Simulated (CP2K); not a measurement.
**C2H4BrN (SMILES C=C(N)Br): a chain of runs**

We compute a structure relaxation (singlet C2H4BrN, PM3), then energy and gradient (triplet C2H4BrN, PM3), then a structure relaxation (triplet C2H4BrN, PM3) of C2H4BrN. 

The calculation is run with CP2K 2026.2.

3 further runs of the same task are left out: 1 that didn't finish, 2 set aside as unsound or not needed.

## (1) The system as given

The species is C2H4BrN (8 atoms), meant as a singlet with charge 0. As SMILES, `C=C(N)Br`. The coordinates come from a GFN2-xTB relaxation. This is one conformer, not always the lowest. The run starts from this shape.

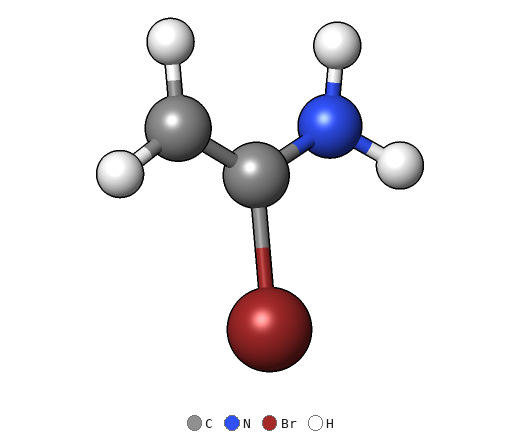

Viewed from a chosen angle; carbon grey, nitrogen blue, bromine red, hydrogen white.

## (2) A geometry optimisation at PM3 (run 1)

Input file molecule.xyz:

```xyz
8

C      0.217550     1.188170    -0.184320
C     -0.247960    -0.052140    -0.219360
N      0.306830    -1.165000     0.362630
Br    -1.804890    -0.468370    -1.261040
H     -0.241350     1.982940    -0.738500
H      1.089620     1.425420     0.399030
H     -0.316560    -1.929820     0.566820
H      0.996760    -0.981210     1.074730
```

Input file qs.inp:

```
&GLOBAL
   PROJECT_NAME qs
   RUN_TYPE GEO_OPT
   PRINT_LEVEL LOW
&END
&FORCE_EVAL
   METHOD QS
   &DFT
      CHARGE 0
      MULTIPLICITY 1
      &QS
         METHOD PM3
         EPS_DEFAULT 1.0E-10
         &SE
            &COULOMB
               CUTOFF [angstrom] 50
               RC_RANGE [angstrom] 0
            &END
            &EXCHANGE
               CUTOFF [angstrom] 50
               RC_RANGE [angstrom] 0
            &END
         &END
      &END
      &POISSON
         PERIODIC NONE
         POISSON_SOLVER ANALYTIC
      &END
      &SCF
         SCF_GUESS ATOMIC
         EPS_SCF 1.0E-06
         MAX_SCF 150
         &DIAGONALIZATION
            ALGORITHM STANDARD
         &END
         &MIXING
            METHOD DIRECT_P_MIXING
            ALPHA 0.4
         &END
      &END
      &PRINT
         &MOMENTS
            PERIODIC F
            REFERENCE COM
            MAX_MOMENT 1
         &END
         &MULLIKEN OFF
         &END
         &HIRSHFELD OFF
         &END
      &END
   &END
   &SUBSYS
      &CELL
         ABC [angstrom] 12.9 13.9 12.3
         PERIODIC NONE
      &END
      &TOPOLOGY
         COORD_FILE_NAME molecule.xyz
         COORD_FILE_FORMAT XYZ
         &CENTER_COORDINATES
         &END
      &END
   &END
&END
&MOTION
   &GEO_OPT
      OPTIMIZER BFGS
      MAX_ITER 100
      MAX_FORCE 4.5E-04
      RMS_FORCE 3.0E-04
   &END
   &PRINT
      &TRAJECTORY
         &EACH
            GEO_OPT 1
         &END
      &END
      &FORCES ON
         &EACH
            GEO_OPT 1
         &END
      &END
      &RESTART OFF
      &END
      &RESTART_HISTORY OFF
      &END
   &END
&END
```

The run is started by

```console
OMP_NUM_THREADS=1 cp2k.psmp -i qs.inp > qs.out 2>&1
```

Standard output:

```text
CP2K| version string:                                       CP2K version 2026.2
 CP2K| Input file name                                                    qs.inp

 GLOBAL| Basis set file name                                           BASIS_SET
 GLOBAL| Potential file name                                           POTENTIAL
 GLOBAL| Coordinate file name                                       molecule.xyz
 GLOBAL| Method name                                                        CP2K
 GLOBAL| Project name                                                         qs
 GLOBAL| Run type                                                        GEO_OPT
 GLOBAL| FFT library                                                       FFTW3
 GLOBAL| Diagonalization library                                       ScaLAPACK
 GLOBAL| Global print level                                                  LOW
 GLOBAL| Total number of message passing processes                             1
 GLOBAL| Number of threads for this process                                    1
 GLOBAL| CPU model name                                                  UNKNOWN

 GENERATE|  Preliminary Number of Bonds generated:                             0
 GENERATE|  Achieved consistency in connectivity generation.

                                   2008 - 2015

 SEMIEMPIRICAL|                             Coulomb Integral cutoff/taper values
 SEMIEMPIRICAL| Cutoff [a.u.]                                             94.486
 SEMIEMPIRICAL| Taper  [a.u.]                                             94.486
 SEMIEMPIRICAL| Range  [a.u.]                                              0.000

 SEMIEMPIRICAL|                            Exchange Integral cutoff/taper values
 SEMIEMPIRICAL| Cutoff [a.u.]                                             94.486
 SEMIEMPIRICAL| Taper  [a.u.]                                             94.486
 SEMIEMPIRICAL| Range  [a.u.]                                              0.000

 TOTAL NUMBERS AND MAXIMUM NUMBERS

  Total number of            - Atomic kinds:                                   4
                             - Atoms:                                          8
                             - Shell sets:                                    12
                             - Shells:                                        12
                             - Primitive Cartesian functions:                 72
                             - Cartesian basis functions:                     20
                             - Spherical basis functions:                     20

  Maximum angular momentum of the orbital basis functions:                     1

 SCF PARAMETERS         Density guess:                                    ATOMIC
                        --------------------------------------------------------
                        max_scf:                                             150
                        max_scf_history:                                       0
                        max_diis:                                              4
                        --------------------------------------------------------
                        eps_scf:                                        1.00E-06
                        eps_scf_history:                                0.00E+00
                        eps_diis:                                       1.00E-01
                        eps_eigval:                                     1.00E-05
                        --------------------------------------------------------
                        level_shift [a.u.]:                             0.000000
                        --------------------------------------------------------
                        Mixing method:                           DIRECT_P_MIXING
                        --------------------------------------------------------
                        No outer SCF

 BFGS| Use rational function optimization for step estimation:                NO
 BFGS| Use model Hessian for initial guess:                                  YES
 BFGS| Restart Hessian:                                                       NO
 BFGS| Trust radius:                                                       0.472

 *******************************************************************************
 ***                     STARTING GEOMETRY OPTIMIZATION                      ***
 ***                                   BFGS                                  ***
 *******************************************************************************

 Extrapolation method: initial_guess

 Number of electrons:                                                         24
 Number of occupied orbitals:                                                 12
 Number of molecular orbitals:                                                12

 Number of orbital functions:                                                 20
 Number of independent orbital functions:                                     20

 SCF WAVEFUNCTION OPTIMIZATION

[... 28 lines left out ...]
  Total energy [eV]:                                         -813.87122269111603
[... 14 lines left out ...]
 OPT| Total energy [hartree]                                      -29.9092183985
[... 48 lines left out ...]
 SE_DIPOLE| Moment [a.u.]          -0.08406451       0.03480171      -0.64230144
[... 22 lines left out ...]
 OPT| Convergence limit for RMS step size                           0.0015000000
[... 27 lines left out ...]
  Step     Update method      Time    Convergence         Total energy    Change
[... 28 lines left out ...]
 SE_DIPOLE| Moment [Debye]         -0.17671544       0.03111767      -1.55380876
[... 22 lines left out ...]
 OPT| RMS step size is converged                                              NO
[... 42 lines left out ...]
  *** SCF run converged in    13 steps ***
[... 14 lines left out ...]
 SE_DIPOLE| Derivative [a.u.]       0.00000000       0.00000000       0.00000000
[... 24 lines left out ...]
 OPT| Convergence limit for maximum gradient                        0.0004500000
[... 45 lines left out ...]
  Total energy [eV]:                                         -813.97857955560517
[... 14 lines left out ...]
 OPT| Total energy [hartree]                                      -29.9131636908
[... 18 lines left out ...]
 OPT| Maximum gradient is converged                                           NO
[... 46 lines left out ...]
  Heat of formation [kcal/mol]:                                19.48734568713755
[... 21 lines left out ...]
 OPT| Convergence limit for maximum step size                       0.0030000000
[... 11 lines left out ...]
 OPT| Convergence limit for RMS gradient                            0.0003000000
[... 44 lines left out ...]
 SE_DIPOLE| Dipole type                                             non-periodic
[... 20 lines left out ...]
 OPT| Maximum step size is converged                                          NO
[... 11 lines left out ...]
 OPT| RMS gradient is converged                                              YES
[... 43 lines left out ...]
 SE_DIPOLE| Moment [a.u.]          -0.07185924      -0.00653733      -0.63881781
[... 22 lines left out ...]
 OPT| Convergence limit for RMS step size                           0.0015000000
[... 27 lines left out ...]
  Step     Update method      Time    Convergence         Total energy    Change
[... 27 lines left out ...]
 SE_DIPOLE| Moment [Debye]         -0.18891537      -0.01304878      -1.62291046
[... 22 lines left out ...]
 OPT| RMS step size is converged                                              NO
[... 38 lines left out ...]
  *** SCF run converged in     9 steps ***
[... 14 lines left out ...]
 SE_DIPOLE| Derivative [a.u.]       0.00000000       0.00000000       0.00000000
[... 24 lines left out ...]
 OPT| Convergence limit for maximum gradient                        0.0004500000
[... 42 lines left out ...]
  Total energy [eV]:                                         -813.98064641801136
[... 14 lines left out ...]
 OPT| Total energy [hartree]                                      -29.9132396466
[... 18 lines left out ...]
 OPT| Maximum gradient is converged                                          YES
[... 44 lines left out ...]
  Heat of formation [kcal/mol]:                                19.46624735681761
[... 21 lines left out ...]
 OPT| Convergence limit for maximum step size                       0.0030000000
[... 11 lines left out ...]
 OPT| Convergence limit for RMS gradient                            0.0003000000
[... 43 lines left out ...]
 SE_DIPOLE| Dipole type                                             non-periodic
[... 20 lines left out ...]
 OPT| Maximum step size is converged                                          NO
[... 11 lines left out ...]
 OPT| RMS gradient is converged                                               NO
[... 43 lines left out ...]
 SE_DIPOLE| Moment [a.u.]          -0.09220037      -0.02068416      -0.64485520
[... 22 lines left out ...]
 OPT| Convergence limit for RMS step size                           0.0015000000
[... 27 lines left out ...]
  Step     Update method      Time    Convergence         Total energy    Change
[... 25 lines left out ...]
 SE_DIPOLE| Moment [Debye]         -0.24102735      -0.05832320      -1.64264566
[... 22 lines left out ...]
 OPT| RMS step size is converged                                              NO
[... 38 lines left out ...]
  *** SCF run converged in     9 steps ***
[... 6 lines left out ...]
  Total energy [eV]:                                         -813.98111186867004

  Atomic reference energy [eV]:                               814.82489783927031
  Heat of formation [kcal/mol]:                                19.45816827657963

 SE_DIPOLE| Dipole type                                             non-periodic
 SE_DIPOLE| Moment [a.u.]          -0.09557797      -0.02332995      -0.64656729
 SE_DIPOLE| Moment [Debye]         -0.24293495      -0.05929882      -1.64340998
 SE_DIPOLE| Derivative [a.u.]       0.00000000       0.00000000       0.00000000

 ENERGY| Total FORCE_EVAL ( QS ) energy [hartree]            -29.913256751643232

 OPT| **************************************************************************
 OPT| Step number                                                             15
 OPT| Optimization method                                                   BFGS
 OPT| Total energy [hartree]                                      -29.9132567516
 OPT| Effective energy change [hartree]                            -0.0000001200
 OPT| Predicted energy change [hartree]                            -0.0000001096
 OPT| Scaling factor                                                0.0000000000
 OPT| Step size                                                     0.0015399362
 OPT| Trust radius                                                  0.4724315332
 OPT| Decrease in energy                                                     YES
 OPT| Used time [s]                                                        0.020
 OPT|
 OPT| Maximum step size                                             0.0015399362
 OPT| Convergence limit for maximum step size                       0.0030000000
 OPT| Maximum step size is converged                                         YES
 OPT|
 OPT| RMS step size                                                 0.0006120962
 OPT| Convergence limit for RMS step size                           0.0015000000
 OPT| RMS step size is converged                                             YES
 OPT|
 OPT| Maximum gradient                                              0.0000244196
 OPT| Convergence limit for maximum gradient                        0.0004500000
 OPT| Maximum gradient is converged                                          YES
 OPT|
 OPT| RMS gradient                                                  0.0000111510
 OPT| Convergence limit for RMS gradient                            0.0003000000
 OPT| RMS gradient is converged                                              YES
 OPT| **************************************************************************
 OPT| Estimated peak process memory after this step [MiB]                    139

 *******************************************************************************
 ***                    GEOMETRY OPTIMIZATION COMPLETED                      ***
 *******************************************************************************

 write_final_structure: Optimization converged, writing XYZ file gladly:
  qs-FINAL-1_15.xyz

 write_final_structure: Optimization converged, writing CIF file gladly:
  qs-FINAL-1_15.cif

 write_final_structure: Done!

                    Reevaluating energy at the minimum

 Extrapolation method: ASPC

 Number of electrons:                                                         24
 Number of occupied orbitals:                                                 12
 Number of molecular orbitals:                                                12

 Number of orbital functions:                                                 20
 Number of independent orbital functions:                                     20

 SCF WAVEFUNCTION OPTIMIZATION

  Step     Update method      Time    Convergence         Total energy    Change
  ------------------------------------------------------------------------------
     1 P_Mix/Diag. 0.40E+00    0.0     0.00040646       -29.9132555358 -2.99E+01
     2 P_Mix/Diag. 0.40E+00    0.0     0.00032129       -29.9132558335 -2.98E-07
     3 DIIS/Diag.  0.49E-04    0.0     0.00048393       -29.9132560775 -2.44E-07
     4 DIIS/Diag.  0.18E-04    0.0     0.00007151       -29.9132567428 -6.65E-07
     5 DIIS/Diag.  0.25E-04    0.0     0.00004766       -29.9132567326  1.02E-08
     6 DIIS/Diag.  0.20E-04    0.0     0.00019658       -29.9132567395 -6.89E-09
     7 DIIS/Diag.  0.92E-06    0.0     0.00000505       -29.9132567516 -1.21E-08
     8 DIIS/Diag.  0.38E-06    0.0     0.00000313       -29.9132567516 -2.10E-11
     9 DIIS/Diag.  0.18E-06    0.0     0.00000068       -29.9132567516 -5.42E-12

  *** SCF run converged in     9 steps ***

  Core-core repulsion energy [eV]:                           1410.85349076566195
  Core Hamiltonian energy [eV]:                             -1308.03187166807106
  Two-electron integral energy [eV]:                        -1833.60546193251957
  Electronic energy [eV]:                                   -2224.83460263433108

  Total energy [eV]:                                         -813.98111186866890

  Atomic reference energy [eV]:                               814.82489783927031
  Heat of formation [kcal/mol]:                                19.45816827660638

 SE_DIPOLE| Dipole type                                             non-periodic
 SE_DIPOLE| Moment [a.u.]          -0.09557682      -0.02332994      -0.64656643
 SE_DIPOLE| Moment [Debye]         -0.24293202      -0.05929879      -1.64340778
 SE_DIPOLE| Derivative [a.u.]       0.00000000       0.00000000       0.00000000

 ENERGY| Total FORCE_EVAL ( QS ) energy [hartree]            -29.913256751642521

 MEMORY| Estimated peak process memory [MiB]                                 139

 -------------------------------------------------------------------------------
 -                                                                             -
 -                                T I M I N G                                  -
 -                                                                             -
 -------------------------------------------------------------------------------
 SUBROUTINE                       CALLS  ASD         SELF TIME        TOTAL TIME
                                MAXIMUM       AVERAGE  MAXIMUM  AVERAGE  MAXIMUM
 CP2K                                 1  1.0    0.003    0.003    0.405    0.405
 cp_geo_opt                           1  2.0    0.000    0.000    0.394    0.394
 geoopt_bfgs                          1  3.0    0.004    0.004    0.394    0.394
 cp_eval_at                          17  4.0    0.003    0.003    0.382    0.382
 qs_forces                           16  5.0    0.001    0.001    0.361    0.361
 qs_energies                         17  5.9    0.001    0.001    0.348    0.348
 scf_env_do_scf                      17  6.9    0.001    0.001    0.307    0.307
 scf_env_do_scf_inner_loop          184  8.0    0.011    0.011    0.307    0.307
 qs_scf_new_mos                     184  9.0    0.002    0.002    0.200    0.200
 calculate_dm_sparse                200  9.9    0.001    0.001    0.126    0.126
 cp_dbcsr_plus_fm_fm_t              200 10.9    0.002    0.002    0.125    0.125
 dbcsr_multiply_generic             200 11.9    0.008    0.008    0.101    0.101
 rebuild_ks_matrix                  200  9.7    0.000    0.000    0.083    0.083
 build_se_fock_matrix               200 10.7    0.003    0.003    0.082    0.082
 qs_ks_update_qs_env                184  9.0    0.001    0.001    0.075    0.075
 -------------------------------------------------------------------------------

 -------------------------------------------------------------------------------
```

It took 0.79 s on 1 thread of Arm Neoverse N1, shared host; peak memory 0.14 GiB.

The path in brief:

| step | energy from the first frame kept (eV) | largest force (eV/Å) |
| --- | --- | --- |
| 1 | 0.0000 | 0.9053 |
| 2 | -0.0187 | 0.2144 |
| 3 | -0.0233 | 0.1616 |
| 4 | -0.0254 | 0.1472 |
| 5 | -0.0267 | 0.0716 |
| 6 | -0.0271 | 0.0238 |
| 7 | -0.0273 | 0.0247 |
| 8 | -0.0274 | 0.0176 |
| 9 | -0.0274 | 0.0104 |
| 10 | -0.0275 | 0.0232 |
| 11 | -0.0276 | 0.0445 |
| 12 | -0.0278 | 0.0588 |
| 13 | -0.0279 | 0.0455 |
| 14 | -0.0280 | 0.0096 |
| 15 | -0.0280 | 0.0015 |
| 16 | -0.0280 | 0.0015 |

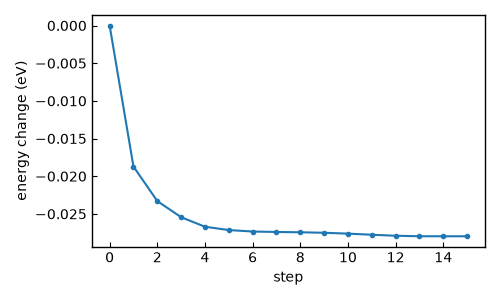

Energy along the run.

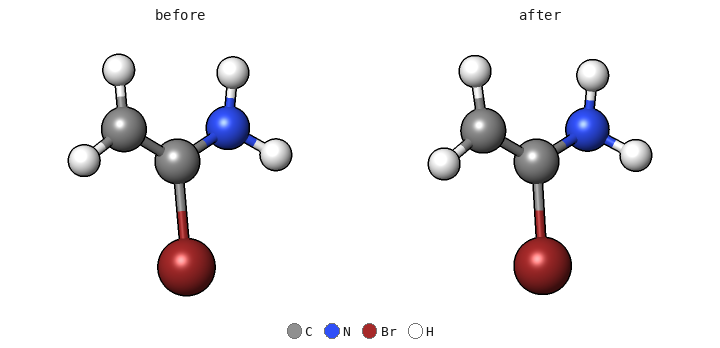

Before and after, at one scale.

After the run. Bond lengths: C1–C2 1.325 Å, C2–N3 1.410 Å, C2–Br4 1.892 Å, C1–H5 1.086 Å, C1–H6 1.086 Å, N3–H7 0.995 Å, N3–H8 0.996 Å. Angles: C1–C2–N3 130.3°, C1–C2–Br4 117.3°, N3–C2–Br4 112.2°, C2–C1–H5 121.4°, C2–C1–H6 123.7°, C2–N3–H7 110.8°, C2–N3–H8 111.8°, H5–C1–H6 115.0°, H7–N3–H8 111.8°.

(Continued in part 2 of 3.)
